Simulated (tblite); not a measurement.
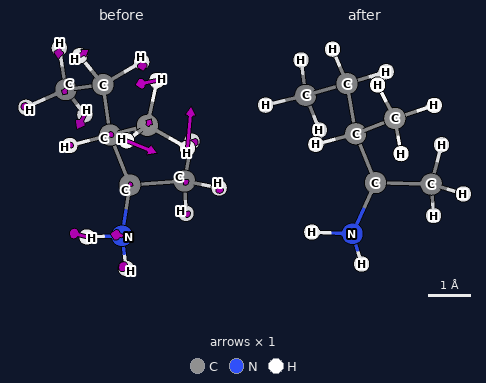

The structure of C₆H₁₄N (multiplicity 2) before (left) and after (right) a relaxation, at one scale. The purple arrows give the displacements, at their true length.

Style: ball-and-stick. Shown from a free direction.

Computed with GFN2-xTB geometry optimisation, gas phase in tblite. 

Q: Summarise the run.

A: The energy falls by 0.668 eV in 132 geometry steps. The atom that moves furthest after the best rigid fit is an H atom (1.06 Å). Largest moves by element: H 1.06 Å, N 0.45 Å, C 0.22 Å. Among the contacts that change: C–C 1.463 → 1.539 Å, C–N 1.453 → 1.407 Å, C–H 1.126 → 1.087 Å, H–N 1.040 → 1.012 Å. Among the angles between lasting bonds that change: C–C–C 118.2° → 111.9°, C–C–H 103.4° → 109.6°, C–C–H 114.8° → 109.3°. Among other motions, groups turn about C–C by about 50°. Cost: 0.72 s on 1 thread of Arm Neoverse V2 (shared host).
